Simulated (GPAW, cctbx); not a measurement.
# Where the spherical-atom model fails for Mg₂Ge

Mg₂Ge, cubic, space group Fm3̄m (No. 225), a = 6.418 Å. X-ray intensities were simulated from a density by PBE in GPAW (a 450 eV cutoff and 6 × 6 × 6 k-points), with known thermal motion and noise (60,000 counts for the strongest reflection, and 1 % on top), and then refined in cctbx with spherical atoms, as is usual. The goodness of fit tells how far the misfit exceeds the noise, for three ranges of the data; d is the spacing of the reflecting planes.

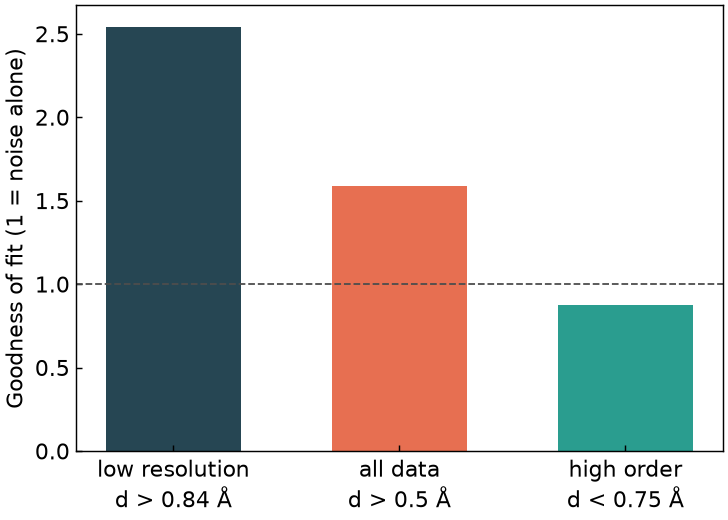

With the low-resolution data alone the goodness of fit is 2.5, with the high-order data 0.9. The shared and shifted outer electrons show at low angles; at high angles the cores do nearly all of the scattering, and they stay spherical. In all three fits the displacement parameters stay within 5 % or three standard uncertainties of the true ones.

| data | unique reflections | goodness of fit | R1 (%) |
| --- | --- | --- | --- |
| low resolution | 23 | 2.54 | 0.42 |
| all data | 83 | 1.59 | 0.33 |
| high order | 52 | 0.87 | 0.23 |

Measured cost of the runs behind these results (Mg2Ge), on shared hosts:

| program | run | level | atoms | k-mesh | cutoff | hardware | runs | wall time |
| --- | --- | --- | --- | --- | --- | --- | --- | --- |
| GPAW | SCF and density | PBE | 3 | 6×6×6 | 450 eV | 4 MPI ranks of Arm Neoverse V1 | 1 | 6.3 s |
| cctbx | simulated reflections | – | – | – | – | 1 thread of Arm Neoverse V1 | 1 | 0.27 s |
| cctbx | refinement | – | – | – | – | 1 thread of Arm Neoverse V1 | 3 | 0.34 to 0.36 s each |

Each time is that of one step. Some steps read the files of earlier runs, which need not all be listed here.
